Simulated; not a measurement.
# Cl3H3SSn: the cost of one run

Method: RKS B3LYP-D4/def2-SVP.

## Step 1: The starting structure

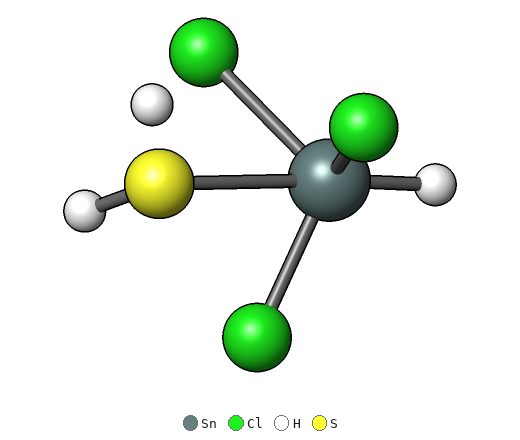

The starting structure, seen from a chosen angle (tin teal, chlorine green, hydrogen white, sulfur yellow).

As a file:

```xyz
8

Sn    0.0000    0.0000    0.0000
Cl    0.0000    0.0000    2.7600
Cl    2.2726    0.0000   -0.8025
Cl   -1.1351    1.9666   -0.8025
H    -0.8195   -1.4198   -0.5794
S     1.4370    2.1671    0.8640
H     2.5139    1.7322    1.6457
H     0.8541    1.2880    2.1899
```

## Step 2: A restrained relaxation towards end A

Springs on the bonds that form and break draw the guess towards this end; the thresholds are loose.

Input file input.yaml:

```yaml
crystal:
  periodic: [false, false, false]
  atoms:
    - { symbol: Sn, position_ang: [0.0, 0.0, 0.0] }
    - { symbol: Cl, position_ang: [0.0, 0.0, 2.76] }
    - { symbol: Cl, position_ang: [2.2726, 0.0, -0.8025] }
    - { symbol: Cl, position_ang: [-1.1351, 1.9666, -0.8025] }
    - { symbol: H, position_ang: [-0.8195, -1.4198, -0.5794] }
    - { symbol: S, position_ang: [1.437, 2.1671, 0.864] }
    - { symbol: H, position_ang: [2.5139, 1.7322, 1.6457] }
    - { symbol: H, position_ang: [0.8541, 1.288, 2.1899] }
basis:
  gaussian: { orbitals: def2-SVP }
hamiltonian:
  xc: b3lyp
  dispersion: d4
relax:
  f_tol: 0.15
  max_steps: 25
  restrain:
    - { distance: [0, 5], at: 3.64, k: 30.0 }
    - { distance: [7, 1], at: 2.57, k: 30.0 }
    - { distance: [0, 1], at: 2.41, k: 30.0 }
    - { distance: [7, 5], at: 1.4, k: 30.0 }
output:
  orbitals: {}
```

On the command line:

```console
> dft run input.yaml --threads 4 --pin off --max-ram 5120MiB --backend cpu --events-out ev --progress --plain --runs-dir out
```

Q: Estimate wall time and peak memory on 4 threads of Arm Neoverse V2, shared host.

About 17 s, with a peak of 0.32 GiB.
